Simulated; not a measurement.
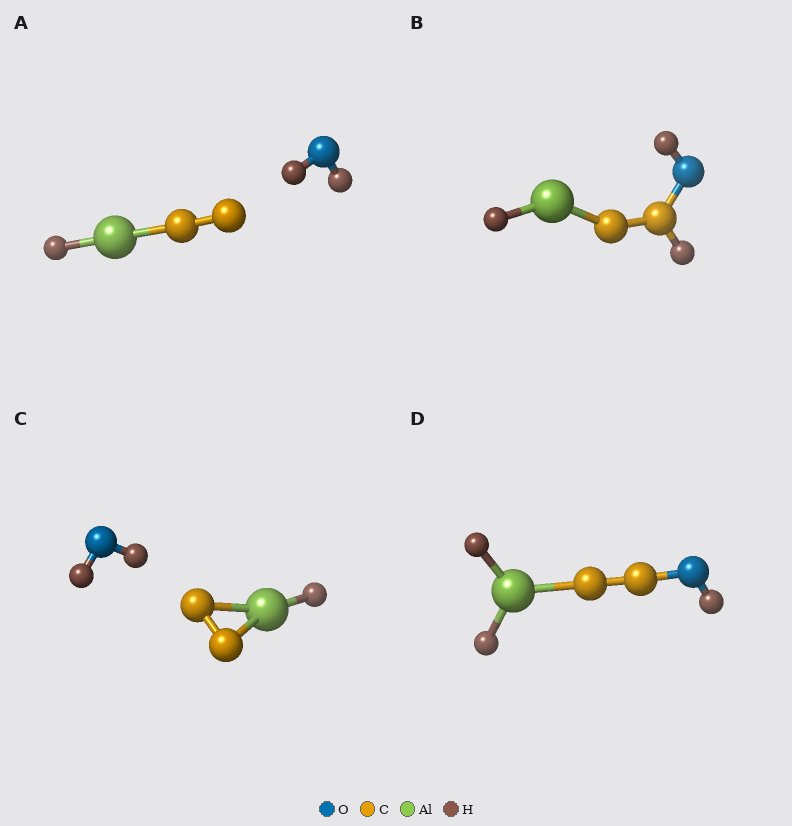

4 stationary structures of one formula. Geometries: PBE-D4/def2-SVP. Electronic energies: PBE-D4/def2-SVP, without zero-point energy. No frequency run is at hand to confirm each as a minimum. Each is one conformer, not always the lowest.

### Rank them by energy, lowest first.

D is lowest; B lies 14.3 kcal/mol above it (Cs), C lies 47.2 kcal/mol above it (C1), A lies 60.5 kcal/mol above it (C1).

Run times: 4 timed runs behind this (inputs of 7 atoms) took 14 to 45 s of wall time each, on 2 threads of Arm Neoverse V1 or Intel Xeon 6975P-C. The hosts were shared with other jobs. The program was a development build.
